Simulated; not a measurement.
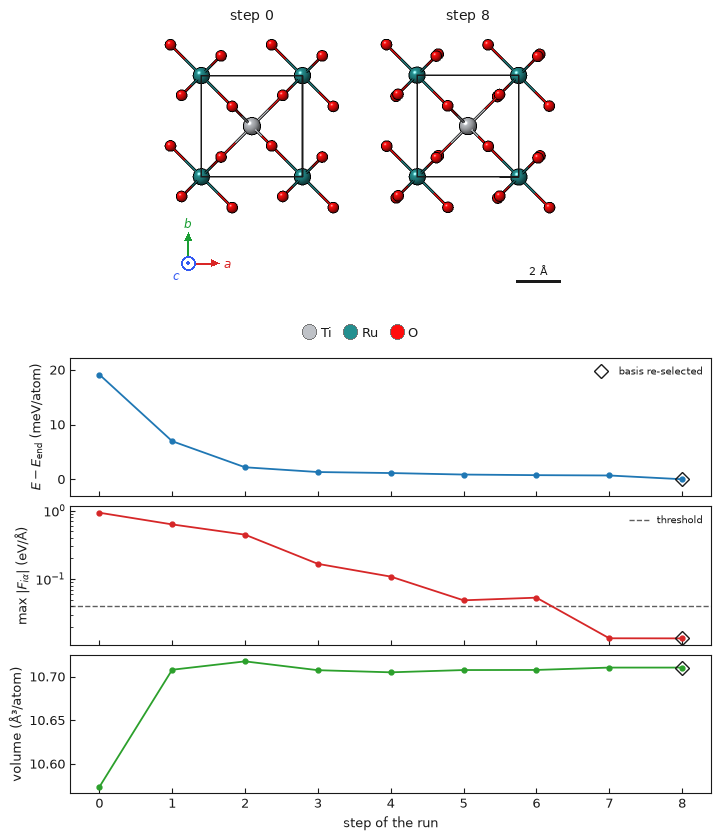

First and last geometry of a relaxation of crystalline TiRu₃O₈ (a generated structure, set up in Cmmm) (coarse preliminary run), with the history of the run. A ball-and-stick model of the cell of the calculation, seen along the c axis.

The calculation used DFT PBE, scalar-relativistic, plane waves, PAW. Set-up: plane-wave cutoff 420 eV; k-point mesh 4 × 4 × 4; occupations gaussian; smearing width 0.1 eV; collinear spin; cell and atoms relaxed; force threshold 0.04 eV/Å; at most 70 steps.

Q: Read the history and describe the run.

A: It converged. Over 7 accepted moves (8 points after the start) the energy falls by 19.1 meV per atom. Largest force component: 0.94 eV/Å at the start, 0.014 eV/Å at the end. The pressure goes from 5.31 to 0.14 GPa. At 1 point the geometry stayed and the basis and grid were re-selected for the new cell (energy shift of 0.7 meV per atom at most each time). The largest moves relative to the cell, 0.085 Å, are those of O atoms. Largest moves by element: O 0.085 Å, Ru 0.052 Å. Ti stays in place. The drawn cell changes as follows: a = b 4.618 → 4.637 Å (+0.4 %), c 5.949 → 5.977 Å (+0.5 %), γ 90.0° → 90.3°; the volume changes by +1.3 %. Near-neighbour distances that change, for instance: Ru–Ru 2.974 → 2.884 Å, O–Ru 1.992 → 1.910 Å, O–Ru 1.958 → 2.007 Å, O–Ti 1.992 → 2.037 Å. Bond angles that change, for instance: Ru–O–Ru 98.8° → 93.3°, O–Ru–O 81.2° → 86.7°, O–Ru–O 180.0° → 175.5°. The space group stays Cmmm (No. 65). The program noted that the starting moments weren't kept. The run may lie on a higher electronic state than the lowest, so the end point isn't shown to be the ground-state structure.

The PBE cell relaxation behind this (12 atoms in its input) took 82 s (wall time) on 4 threads of Arm Neoverse V2, with a peak memory of 0.71 GiB. Launch command: `dft run input.yaml --threads 4 --pin off --max-ram 8192MiB --backend cpu --events-out ev --progress --plain --runs-dir out`. The host was shared, so the time is rough. The program was a development build.
